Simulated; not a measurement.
A series of calculations on GeH$_{3}$S

**1. Relaxation**

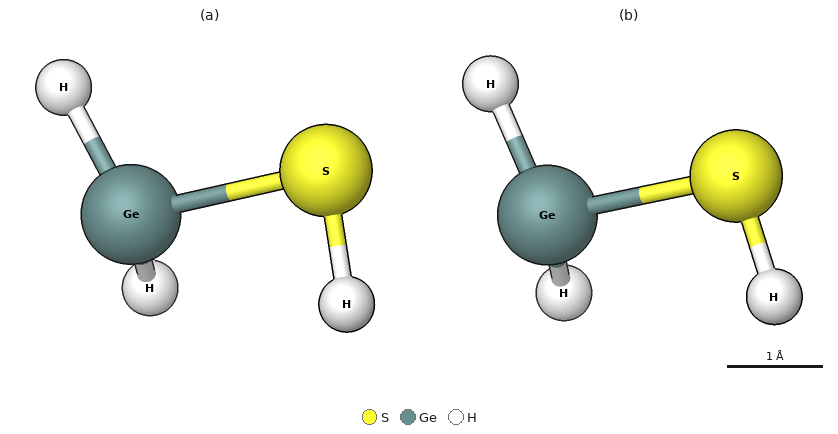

The structure of GeH3S (multiplicity 2) before (left) and after (right) a relaxation, at one scale.

Style: ball-and-stick. Shown from a free direction.

The run was meant to prepare an end point of a later path (hydrogen shift) calculation, from a guessed geometry; whether the relaxed structure still is that end point isn't judged here.

The calculation used UHF/def2-mTZVP. Set-up: collinear spin; force threshold 0.02 eV/Å; at most 50 steps.

> Summarise the run.

An H atom moves most after the best rigid fit: 0.12 Å. Largest moves by element: H 0.12 Å, S 0.11 Å, Ge 0.04 Å. Near-neighbour distances that change, for instance: H–S 1.428 → 1.337 Å, Ge–S 2.289 → 2.237 Å, Ge–H 1.498 → 1.541 Å, Ge–H 1.556 → 1.536 Å. Bond angles that change, for instance: Ge–S–H 88.1° → 97.2°, S–Ge–H 109.1° → 105.3°, H–Ge–H 107.9° → 110.9°. Over 5 geometry steps the energy falls by 4.37 kcal/mol. Largest force component: 2.3 eV/Å at the start, 0.013 eV/Å at the end.

Limits of the set-up: Hartree-Fock leaves out electron correlation.

**2. Relaxation**

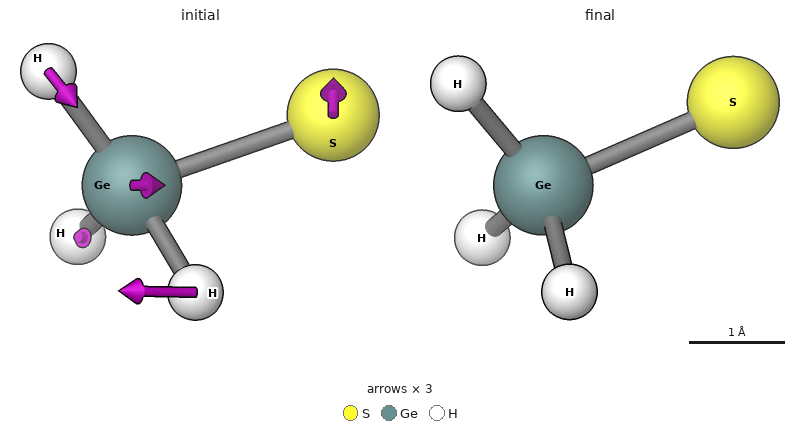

The structure of GeH3S (multiplicity 2) before (left) and after (right) a relaxation, at one scale. The purple arrows give the displacements, 3 times their true length.

Style: ball-and-stick. Shown face on.

The run was meant to prepare an end point of a later path (hydrogen shift) calculation, from a guessed geometry; whether the relaxed structure still is that end point isn't judged here.

Level of theory: UHF/def2-mTZVP. Set-up: collinear spin; force threshold 0.02 eV/Å; at most 50 steps.

Describe what moved and what it gained.

Answer. Over 4 geometry steps the energy falls by 41.4 kJ/mol. Largest force component: 1.4 eV/Å at the start, 0.0033 eV/Å at the end. An H atom moves most after the best rigid fit: 0.31 Å. By element the largest moves are H 0.31 Å, S 0.19 Å, Ge 0.14 Å. Near-neighbour distances that change, for instance: Ge–S 2.289 → 2.240 Å, Ge–H 1.498 → 1.530 Å, Ge–H 1.556 → 1.530 Å. Bond angles that change, for instance: H–Ge–H 132.3° → 110.8°, S–Ge–H 85.8° → 105.4°, H–Ge–H 107.9° → 110.1°.

Limits of the set-up: Hartree-Fock leaves out electron correlation.

**3. Path**

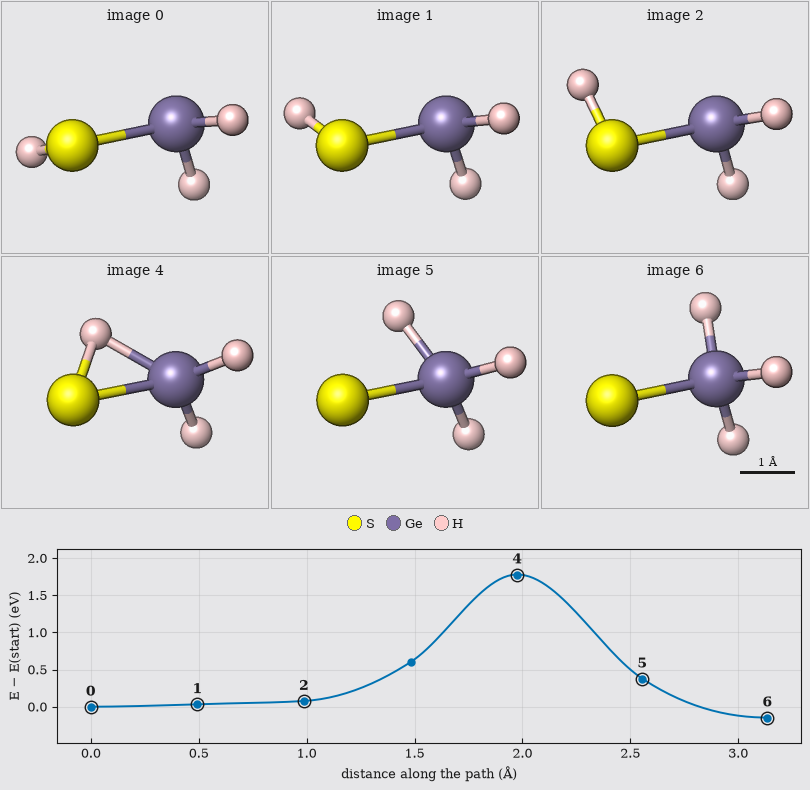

A search for the minimum-energy path of GeH3S (multiplicity 2) by the nudged elastic band. Images are numbered from 0 (start) to 6 (end). A ball-and-stick model, seen from a free direction.

Computed with UHF/def2-mTZVP. Run with 5 movable images; climbing image; force threshold 0.03 eV/Å; iteration limit 35; starting path through a guess of the saddle point.

Q: Describe the mechanism and the energy profile.

A: A hydrogen atom shifts from one atom to another. Breaking: H–S (1.34 → 3.03 Å). Forming: Ge–H (2.75 → 1.53 Å). Forward barrier 1.78 eV, backward barrier 1.93 eV, with image 4 at the top; the reaction energy is −0.15 eV. The band converged in 9 iterations, with a climbing image at the top. At the top, the vibrational analysis gives one imaginary mode (1922i cm⁻¹), as a transition state must have.

Limits of the set-up: Hartree-Fock leaves out electron correlation.

The run took 3.5 min on 1 thread of Intel(R) Xeon(R) Processor @ 2.50GHz (Skylake/Cascade Lake) (shared host), peak memory 0.17 GiB.
